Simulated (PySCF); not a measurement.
**C5H12SSi (SMILES CC[Si]1(SC)CC1): density, localisation and related maps**

The calculation's input:

```
{"job": {"kind": "nmr", "xc": "PBE0", "basis": "pcSseg-1"}, "charge": 0, "multiplicity": 1}
C     -2.470360    -1.205034    -0.489763
C     -1.014033    -1.532475    -0.783733
Si     0.176810    -0.256716    -0.056575
S      2.207986    -0.849773    -0.462562
C      3.126882     0.541937     0.259375
C     -0.255718     1.569240     0.134706
C     -0.220765     0.778365     1.469395
H     -2.649144    -1.179523     0.582106
H     -3.127365    -1.953790    -0.928308
H     -2.737077    -0.235275    -0.901792
H     -0.861996    -1.590555    -1.862070
H     -0.771742    -2.517226    -0.383225
H      2.903792     0.616682     1.318039
H      2.861943     1.459397    -0.255062
H      4.180159     0.325678     0.114355
H      0.493222     2.342894     0.034384
H     -1.228629     1.937776    -0.157437
H     -1.172734     0.677361     1.970879
H      0.548966     1.080287     2.166362
```

Command:

```sh
OMP_NUM_THREADS=1 python probes_run.py task.json out
```

Geometry: GFN2-xTB.

The calculation used PBE0/pcSseg-1, SCF density, gas phase, non-relativistic (PySCF).

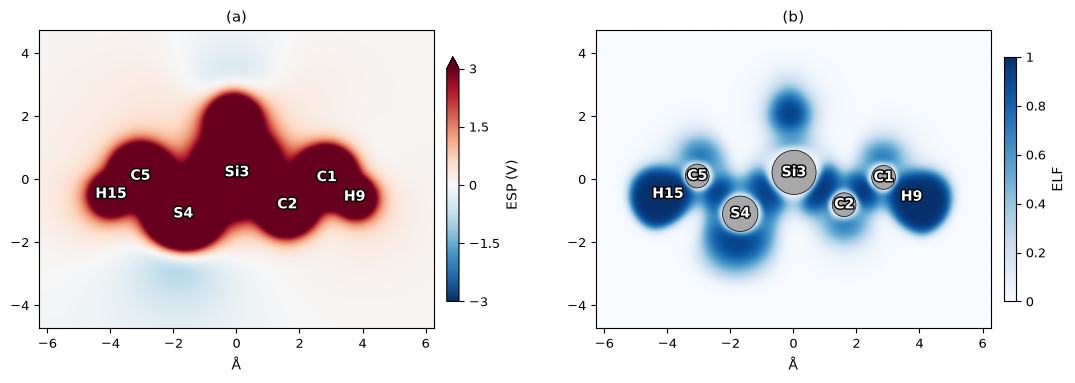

Figure 1. (a) electrostatic potential; (b) ELF on the plane of atoms C2, C1 and H9. Grey discs cover the atomic cores in the ELF map.

Question: Describe what can be read from this map.

Answer: Atoms in the plane: C, Si, S and H. C–C (1.52 Å): the ELF peaks at about 0.95 between the atoms; localised, covalent bonding. C–S (1.82 Å): the ELF peaks at about 0.90 between the atoms, as expected for localised, covalent bonding. C–Si (1.89 Å): the ELF peaks at about 0.95 between the atoms; localised, covalent bonding. Si–S (2.15 Å): the ELF peaks at about 0.95 between the atoms, as expected for a shared electron pair. C–H (1.09 Å): the ELF climbs to about 1 towards the hydrogen, as it does in any bond to H: a covalent bond by its length. The ELF also peaks beside S4, away from the bonds: lone-pair regions. In this plane, outside the dense part of the molecule, the potential is most negative (−0.8 V) near S4.

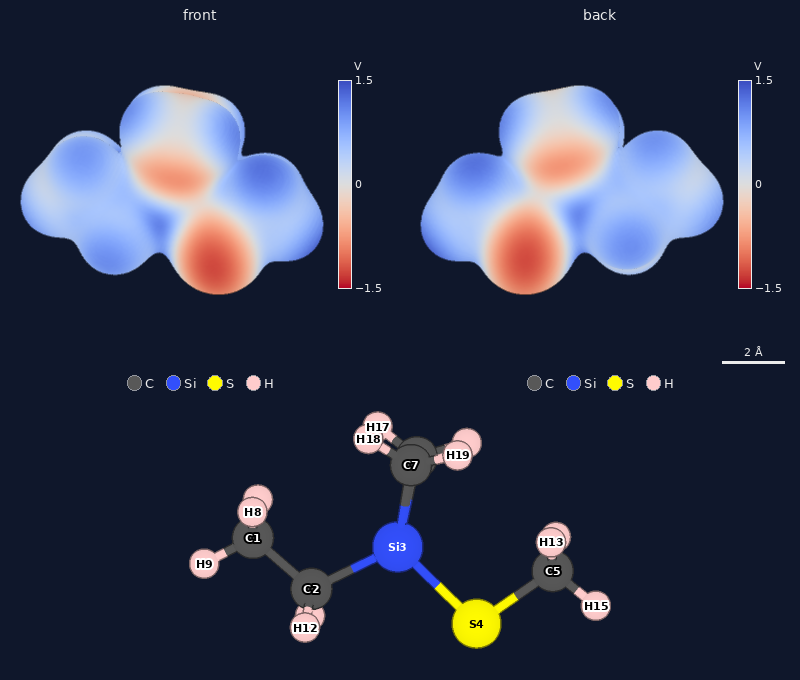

Figure 2. The electrostatic potential painted on the density surface at 0.004 e/bohr³, seen from the front and from behind; red is negative and blue positive. The bare structure is drawn below in the same view.

Question: Where is the surface potential most negative and most positive?

Answer: The most negative region (about −1.2 V, or −28 kcal/mol for a unit charge) lies over S4, the most positive (about +1.2 V, or +28 kcal/mol for a unit charge) over the C, H and Si atoms.

The PBE0/pcSseg-1 NMR shielding run behind this (19 atoms in its input) took 1.8 min (wall time) on one thread of Intel Xeon at 2.5 GHz, with a peak memory of 0.86 GiB. The host was shared, so the time is rough.
